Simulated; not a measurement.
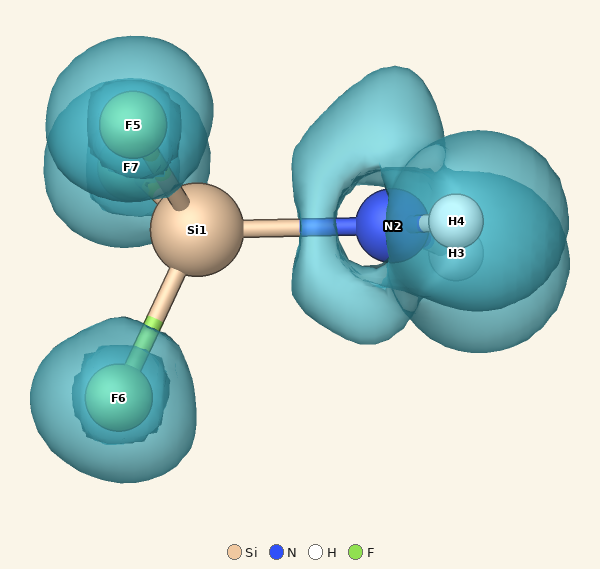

The picture shows: F₃H₂NSi. Isosurface of the electron localisation function at 0.8 (cyan), seen from one side. Only the valence region is drawn (cores and ρ < 0.01 e/Å³ removed).

All numbers below come from an electronic-structure code, RKS PBE0-D4/def2-SVP.

```xyz
7

Si   -0.0010   -0.0010    0.0842
N     0.0336   -0.0666    1.7616
H    -0.7611   -0.3636    2.3135
H     0.7520    0.3923    2.3069
F     1.4941   -0.0155   -0.4851
F    -0.6910    1.2987   -0.5549
F    -0.8250   -1.2443   -0.4946
```

> Describe the localisation domains.

The surface consists of three regions wrapped around F (its lone pairs, merged into a ring or cap) and one joined region spread over several atoms (H, N), in which their bonds and any lone pairs are merged.

Values along some short contacts:
Si–F (1.60 Å): the ELF peaks at about 0.85 in the valence shell of F, 0.6 Å from its nucleus, and is about 0.40 at the midpoint. Si–N (1.68 Å): the ELF peaks at about 0.90 between the atoms; a shared but strongly polarised pair.

Timing: the PBE0-D4/def2-SVP relaxation behind this (7 atoms in its input) took 31 s of wall time on one thread of Intel Xeon Platinum 8488C (Sapphire Rapids), with a peak memory of 0.18 GiB. The host was shared with other jobs. The program was a development build.
